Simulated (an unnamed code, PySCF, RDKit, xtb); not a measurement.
# Which structure has the formula [C2H8FSi2]+?

Only the formula [C2H8FSi2]+ is given (charge +1). Aim: find the structure of lowest free energy at 298.15 K, then its properties.

Plan: many cheap relaxations first (GFN2-xTB), then density-functional screening, relaxation at B3LYP-D3(BJ)/def2-SVP, vibrations and a final energy. The numbers are computed, not measured.

4 further runs of the same task are left out: 4 set aside as unsound or not needed.

**1. Drawing up candidates**

A program enumerates the bonding patterns with one Lewis structure each (two rings at most, one unusual centre or charged pair), with their diastereomers. O–O, O–halogen and N–halogen bonds and N–N–N chains are not drawn. That gives 66 candidates.

c009 C[SiH2]C[SiH+]F; c010 CC[Si@H](F)[SiH2+]; c042 C[Si+](C)[SiH2]F; c052 [CH2+][Si@H](F)C[SiH3]; c066 F[C+]([SiH3])C[SiH3]; c103 CC[SiH2][SiH+]F; c126 [CH2+][SiH2][C@H](F)[SiH3]; c138 C[C@H]([SiH2+])[SiH2]F; c172 C[SiH2][C+](F)[SiH3]; c185 C[SiH2][Si+](C)F; c212 [CH2+][SiH2][Si@H](C)F; c232 F[C@H]([SiH2+])C[SiH3]; c241 C[C@](F)([SiH2+])[SiH3]; c305 F[SiH2]CC[SiH2+]; c324 C[SiH2][SiH+]CF; c331 F[SiH+]CC[SiH3]; c334 C[Si+]([SiH3])CF; c356 FC[CH+][SiH2][SiH3]; c363 [CH2+][SiH2]C[SiH2]F; c419 C[SiH+][SiH2]CF; c458 FCC[SiH2][SiH2+]; c473 C[C@H](F)[SiH+][SiH3]; c476 [CH2+][C@H]([SiH3])[SiH2]F; c487 F[C@H]([SiH3])[CH+][SiH3]; c495 [CH2+][Si@H](C)[SiH2]F; c501 C[SiH+][Si@H](C)F; c505 C[Si+](F)C[SiH3]; c516 C[C@H]([SiH3])[SiH+]F; c517 C[Si@H](F)[CH+][SiH3]; c518 FC[C+]([SiH3])[SiH3]; c529 [CH2+][SiH2][SiH2]CF; c566 C[Si@H](F)C[SiH2+]; c572 FC[C@H]([SiH2+])[SiH3]; c589 C[Si@H]([SiH2+])CF; c591 [CH2+][Si@H]([SiH3])CF; c618 FCC[SiH+][SiH3]; c623 [CH2+][Si@](C)(F)[SiH3]; c624 C[Si](C)(F)[SiH2+]; c635 C[SiH2][CH+][SiH2]F; c639 CC[Si+](F)[SiH3]; and 26 more.

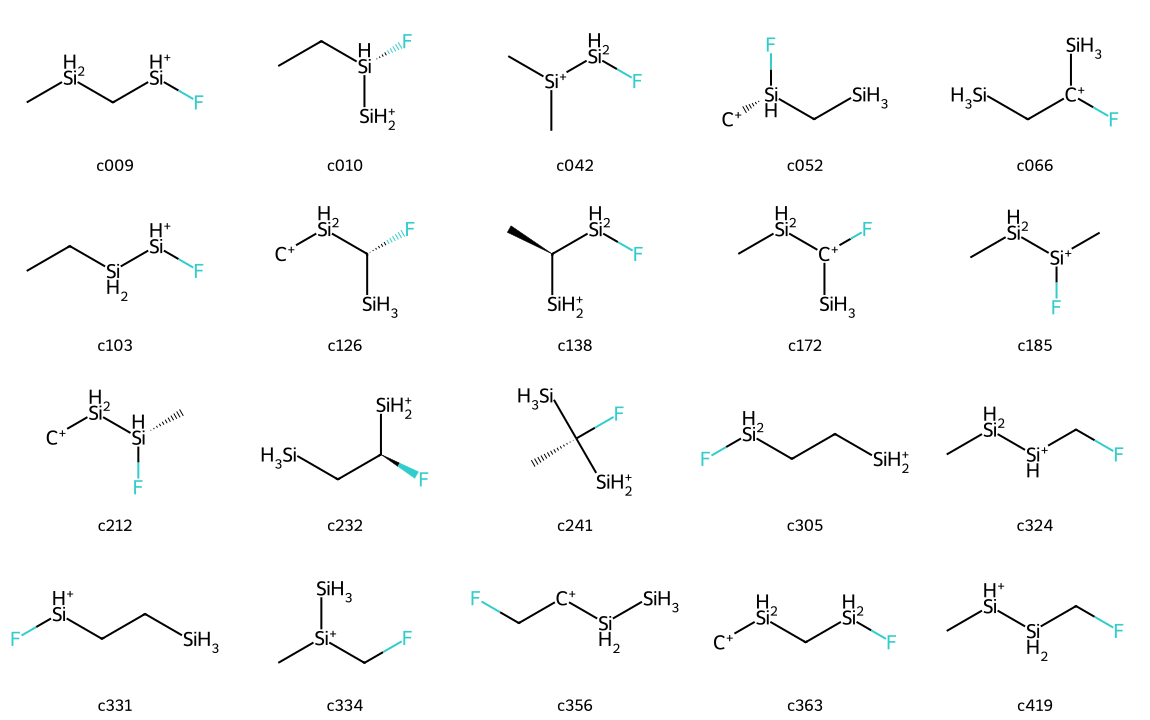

Structural formulas of the candidates (the first 20).

Candidates are built by distance geometry, with a force field where one applies, in up to four conformers (letters a to d).

**2. First filter: tight binding**

All 119 starts are relaxed the same way. One of them, c827a (enumerated, embedded by distance geometry and MMFF94), in full:

start.xyz reads:

```xyz
13
c827a
C     -1.583400     1.247368     1.813744
C     -0.229701     0.714279     1.437945
F      1.303706    -0.860820    -0.188884
Si     0.151869     0.253976    -0.277401
Si     0.844610     2.063470    -1.520832
H     -2.182193     0.491091     2.340651
H     -1.476140     2.128096     2.529543
H     -2.175396     1.613362     0.948015
H      0.461754     0.413461     2.237503
H     -1.057767    -0.405122    -0.905331
H     -0.173978     3.133071    -1.577607
H      2.055506     2.712353    -0.878887
H      1.221964     1.695259    -2.921270
```

On the command line:

```sh
$ xtb start.xyz --gfn 2 --opt --chrg 1
```

Output (excerpt; [...] marks lines left out):

```text
* xtb version 6.7.1
[...]
          :  # basis functions                  40          :
[...]
          :  # electrons                        30          :
[...]
          :  Hamiltonian                  GFN2-xTB          :
[...]
          :  net charge                          1          :
          :  unpaired electrons                  0          :
[...]
   *** convergence criteria satisfied after 15 iterations ***
[...]
   *** GEOMETRY OPTIMIZATION CONVERGED AFTER 49 ITERATIONS ***
[...]
   *** convergence criteria satisfied after 3 iterations ***
[...]
         ::                     SUMMARY                     ::
         :::::::::::::::::::::::::::::::::::::::::::::::::::::
         :: total energy             -16.163786098528 Eh    ::
         :: gradient norm              0.000391749140 Eh/a0 ::
         :: HOMO-LUMO gap              2.678191069566 eV    ::
         ::.................................................::
         :: SCC energy               -16.320393341325 Eh    ::
         :: -> isotropic ES            0.124980189647 Eh    ::
         :: -> anisotropic ES         -0.008445540499 Eh    ::
         :: -> anisotropic XC         -0.009594797259 Eh    ::
         :: -> dispersion             -0.007662507300 Eh    ::
         :: repulsion energy           0.156607242797 Eh    ::
         :: add. restraining           0.000000000000 Eh    ::
         :: total charge               1.000000000000 e     ::
         :::::::::::::::::::::::::::::::::::::::::::::::::::::
[...]
        15        2.0000           -0.5720463             -15.5662 (HOMO)
        16                         -0.4736245             -12.8880 (LUMO)
[...]
          | TOTAL ENERGY              -16.163786098528 Eh   |
          | GRADIENT NORM               0.000391749140 Eh/α |
          | HOMO-LUMO GAP               2.678191069566 eV   |
           -------------------------------------------------
[...]
```

**3. The minima found**

119 of the 119 relaxations converged; 44 ended on a minimum already found. 75 distinct structures remain, the lowest 22 here:

```
label  start            SMILES after     spin  energy (kcal/mol)           note
c363a  drawn    C1C[SiH2][F+][SiH2]1  singlet                0.0  bonds changed
c495b  drawn         C[SiH+]C[SiH2]F  singlet                0.3  bonds changed
c495a  drawn         C[SiH+]C[SiH2]F  singlet                0.3  bonds changed
c042b  drawn        C[Si+](C)[SiH2]F  singlet                3.8               
c042a  drawn        C[Si+](C)[SiH2]F  singlet                3.8               
c838b  drawn         C[SiH+]C[SiH2]F  singlet                4.8               
c635b  drawn  C[C@H]([SiH2+])[SiH2]F  singlet                5.3  bonds changed
c875a  drawn  C[C@H]([SiH2+])[SiH2]F  singlet                5.6  bonds changed
c212a  drawn      C[Si@H](F)C[SiH2+]  singlet                5.8  bonds changed
c566a  drawn      C[Si@H](F)C[SiH2+]  singlet                5.8               
c858a  drawn         CC[SiH+][SiH2]F  singlet                7.7               
c858b  drawn         CC[SiH+][SiH2]F  singlet                7.7               
c501b  drawn       C[SiH+][Si@H](C)F  singlet                8.8               
c501a  drawn       C[SiH+][Si@H](C)F  singlet                9.1               
c185b  drawn        C[SiH2][Si+](C)F  singlet                9.4               
c185a  drawn        C[SiH2][Si+](C)F  singlet                9.5               
c635a  drawn  C[C@H]([SiH2+])[SiH2]F  singlet                9.8  bonds changed
c517a  drawn      C[Si@H](F)C[SiH2+]  singlet               10.5  bonds changed
c566b  drawn      C[Si@H](F)C[SiH2+]  singlet               10.6               
c639a  drawn        CC[Si+](F)[SiH3]  singlet               10.7               
c505b  drawn        C[Si+](F)C[SiH3]  singlet               11.7               
c103b  drawn         CC[SiH2][SiH+]F  singlet               12.3
```

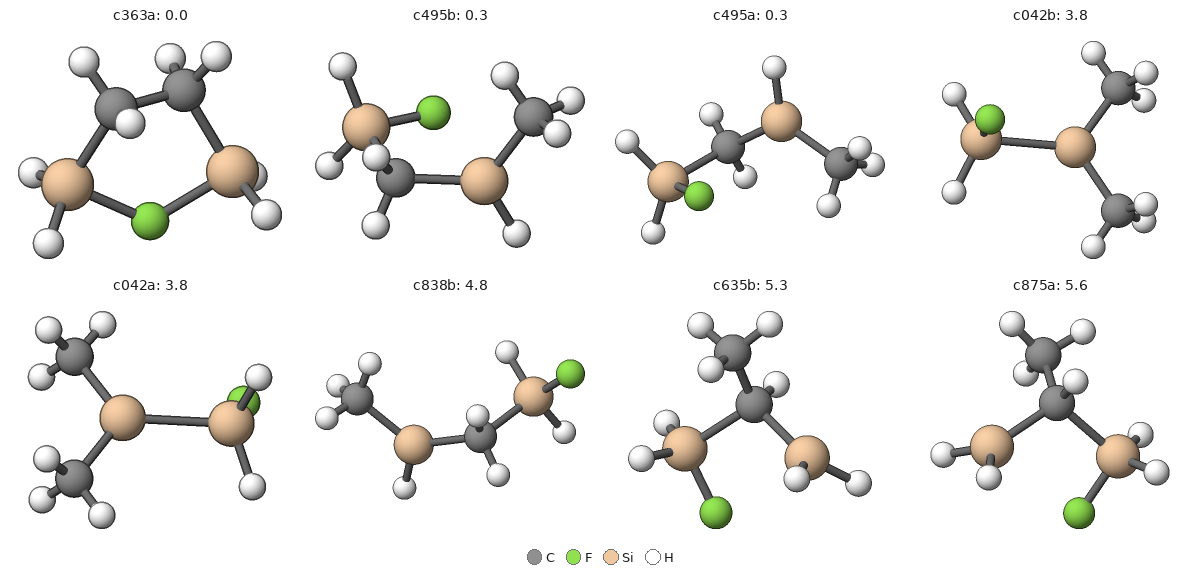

The 8 lowest minima that did not fall apart, with their GFN2-xTB energies in kcal/mol.

**4. Second filter: single points**

A choice of the minima (the low ones first, few conformers of a pattern, up to a cap) and the lowest that fell apart get a single point at r2SCAN-D4/def2-SVP on the tight-binding geometry, and one at HF/STO-3G for comparison. The lowest singlets are also tried as triplets at the same geometry (label ending in t). Within 30 kcal/mol but not screened, among others: c838b, c635a, c517a, c566b, c505b, c103b, c660b, c660a, c103a, c987a and 9 more. The first, c363a:

input.yaml reads:

```yaml
crystal:
  periodic: [false, false, false]
  atoms:
    - {symbol: C, position_ang: [-0.374088, 1.949925, 0.583241]}
    - {symbol: C, position_ang: [-1.811135, 1.415381, 0.798811]}
    - {symbol: F, position_ang: [-0.319106, -0.665125, 0.023609]}
    - {symbol: Si, position_ang: [0.915701, 0.553851, 0.643063]}
    - {symbol: Si, position_ang: [-2.101708, -0.223327, -0.120871]}
    - {symbol: H, position_ang: [-0.321493, 2.442523, -0.392690]}
    - {symbol: H, position_ang: [-0.175508, 2.732926, 1.317002]}
    - {symbol: H, position_ang: [1.186171, -0.077865, 1.919775]}
    - {symbol: H, position_ang: [1.852970, 0.445135, -0.454431]}
    - {symbol: H, position_ang: [-2.522377, 2.190006, 0.507314]}
    - {symbol: H, position_ang: [-1.973255, 1.256476, 1.869606]}
    - {symbol: H, position_ang: [-2.629676, -1.340448, 0.632671]}
    - {symbol: H, position_ang: [-2.175922, -0.198218, -1.568716]}
basis:
  gaussian: {orbitals: def2-SVP}
hamiltonian: {xc: {name: r2SCAN}, dispersion: d4}
total_charge: 1
magnetization: {spin_polarized: false, initial_magnetization: 0}
scf: {lower_state_search: "off"}
```

On the command line:

```sh
$ dft run input.yaml --threads 2 --pin off --max-ram 4350MiB --events-out events.jsonl --progress --plain --runs-dir runs
```

Output (excerpt; [...] marks lines left out):

```text
Warning: RAYON_NUM_THREADS=2 ignored (pool sized by the plan → 2); use --threads N
Functional definition: r2SCAN
  name "r2SCAN"
[...]
1320 factors; their error is unknown
[...]
mean field -20658.03130201 eV, -759.1686478322 hartree, gradient 2.9e-6 eV, S^2 0.000000; 0 other end points of the search recorded, 0 dependent functions left out
reference -20658.03131323 eV, -759.1686482445 hartree; 28, 28 occupied and 90, 90 virtual orbitals, 1320 factors
Total energy: -20658.09749521 eV, -759.1710803876 hartree
Checks for a lower state left out: stability, starts, cluster_reference, orbital_swaps, neighbouring_geometries, increment
```

Wall time 3.3 s (2 threads of Arm Neoverse V1, shared host); peak memory 0.14 GiB.

Relative energies in kcal/mol, each column from its lowest structure that stays in one piece:

```
 label                        SMILES     spin  GFN2-xTB  HF/STO-3G  r2SCAN-D4/def2-SVP
 c363a          C1C[SiH2][F+][SiH2]1  singlet       0.0        0.0                 0.0
 c495b               C[SiH+]C[SiH2]F  singlet       0.3       39.0                 3.6
 c495a               C[SiH+]C[SiH2]F  singlet       0.3       39.6                 4.2
 c185b              C[SiH2][Si+](C)F  singlet       9.4       29.7                 7.4
 c566a            C[Si@H](F)C[SiH2+]  singlet       5.8       44.2                 7.9
 c212a            C[Si@H](F)C[SiH2+]  singlet       5.8       44.3                 7.9
 c185a              C[SiH2][Si+](C)F  singlet       9.5       30.0                 8.2
 c042a              C[Si+](C)[SiH2]F  singlet       3.8       35.8                11.5
 c042b              C[Si+](C)[SiH2]F  singlet       3.8       36.3                12.1
 c501a             C[SiH+][Si@H](C)F  singlet       9.1       39.2                14.3
 c501b             C[SiH+][Si@H](C)F  singlet       8.8       39.3                14.6
 c639a              CC[Si+](F)[SiH3]  singlet      10.7       41.1                22.9
 c875a        C[C@H]([SiH2+])[SiH2]F  singlet       5.6       61.2                27.4
 c635b        C[C@H]([SiH2+])[SiH2]F  singlet       5.3       61.7                27.9
 c858b               CC[SiH+][SiH2]F  singlet       7.7       54.5                33.6
 c858a               CC[SiH+][SiH2]F  singlet       7.7       54.5                33.7
 c927b  [CH2][CH2].[F][SiH2][SiH2] ‡  singlet      33.3       89.3                38.4
c495bt               C[SiH+]C[SiH2]F  triplet         –          –               101.1
c363at          C1C[SiH2][F+][SiH2]1  triplet         –          –               136.6
```

‡ marks the bonded skeleton alone, with all bonds drawn single: no Lewis structure was assigned that passes a check against the bond lengths.

Measured from c363a, GFN2-xTB misplaces c858a by 26 kcal/mol against r2SCAN-D4/def2-SVP, so minima dropped on its energies alone could hide the lowest isomer.

**5. Relaxing the best candidates**

6 candidates are relaxed at B3LYP-D3(BJ)/def2-SVP (chosen among the lowest in one piece). The first, c363a:

input.yaml reads:

```yaml
crystal:
  periodic: [false, false, false]
  atoms:
    - symbol: C
      position_ang: [-0.374088, 1.949925, 0.583241]
    - symbol: C
      position_ang: [-1.811135, 1.415381, 0.798811]
    - symbol: F
      position_ang: [-0.319106, -0.665125, 0.023609]
    - symbol: Si
      position_ang: [0.915701, 0.553851, 0.643063]
    - symbol: Si
      position_ang: [-2.101708, -0.223327, -0.120871]
    - symbol: H
      position_ang: [-0.321493, 2.442523, -0.392690]
    - symbol: H
      position_ang: [-0.175508, 2.732926, 1.317002]
    - symbol: H
      position_ang: [1.186171, -0.077865, 1.919775]
    - symbol: H
      position_ang: [1.852970, 0.445135, -0.454431]
    - symbol: H
      position_ang: [-2.522377, 2.190006, 0.507314]
    - symbol: H
      position_ang: [-1.973255, 1.256476, 1.869606]
    - symbol: H
      position_ang: [-2.629676, -1.340448, 0.632671]
    - symbol: H
      position_ang: [-2.175922, -0.198218, -1.568716]
basis:
  gaussian:
    orbitals: def2-SVP
hamiltonian:
  xc: {name: B3LYP}
  dispersion: d3bj
scf:
  lower_state_search: "off"
total_charge: 1
relax:
  f_tol: 0.003
```

On the command line:

```sh
$ dft run input.yaml --threads 2 --pin off --max-ram 4350MiB --events-out events.jsonl --progress --plain --runs-dir runs
```

Output (excerpt; [...] marks lines left out):

```text
Warning: RAYON_NUM_THREADS=2 ignored (pool sized by the plan → 2); use --threads N
[...]
Functional definition: B3LYP
  name "B3LYP"
[...]
1246 factors; integrals over basis functions are off by at most 4.7e-4 eV
[...]
mean field -20663.23936509 eV, -759.3600406203 hartree, gradient 1.2e-6 eV, S^2 0.000000; 0 other end points of the search recorded, 0 dependent functions left out
[...]
Atom 9 at    -2.566823     2.138829     0.548124 Å, force     0.000002    -0.000181     0.000492 eV/Å
Atom 10 at    -1.943058     1.197386     1.905204 Å, force     0.000732    -0.000614     0.000781 eV/Å
Atom 11 at    -2.740962    -1.331190     0.574231 Å, force    -0.000209     0.000303     0.000261 eV/Å
Atom 12 at    -2.230105    -0.134083    -1.564931 Å, force     0.000067     0.000173    -0.000381 eV/Å
Dipole moment:    -0.053881     0.163500     0.046398 e Å
Checks for a lower state left out: stability, starts, cluster_reference, orbital_swaps, neighbouring_geometries, increment
```

Run time: 22 s. Hardware: 2 threads of Arm Neoverse V1, shared host; peak memory 0.25 GiB.

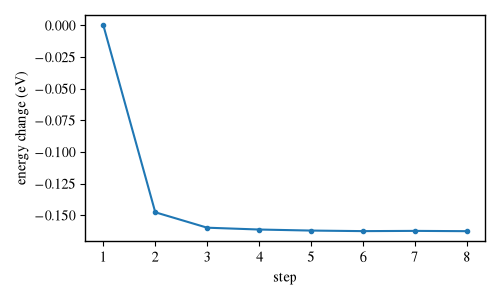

Energy along the run, all evaluated steps.

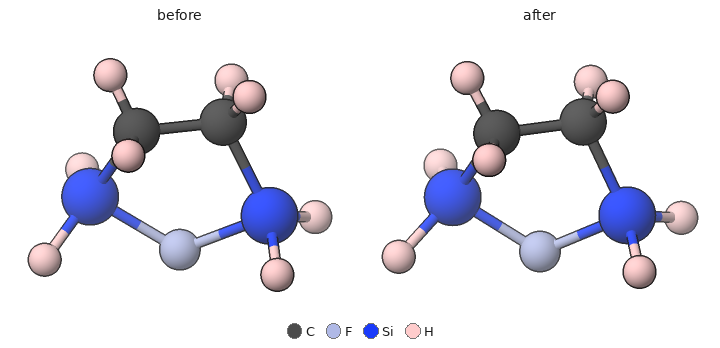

Before and after, at one scale.

After the run. Bond lengths: C1–C2 1.558 Å, C1–Si4 1.874 Å, F3–Si4 1.821 Å, C2–Si5 1.874 Å, F3–Si5 1.821 Å, C1–H6 1.103 Å, C1–H7 1.103 Å, Si4–H8 1.475 Å, Si4–H9 1.474 Å, C2–H10 1.103 Å, C2–H11 1.103 Å, Si5–H12 1.474 Å, Si5–H13 1.475 Å. Some angles: C1–C2–Si5 109.9°, C2–C1–Si4 109.9°, C1–Si4–F3 93.6°, Si4–F3–Si5 117.7°, C2–Si5–F3 93.6°, C1–C2–H10 110.5°, C1–C2–H11 110.9°, Si5–C2–H10 110.9°, Si5–C2–H11 108.3°, C2–C1–H6 110.9°.

(Part 1 of 3 ends here.)
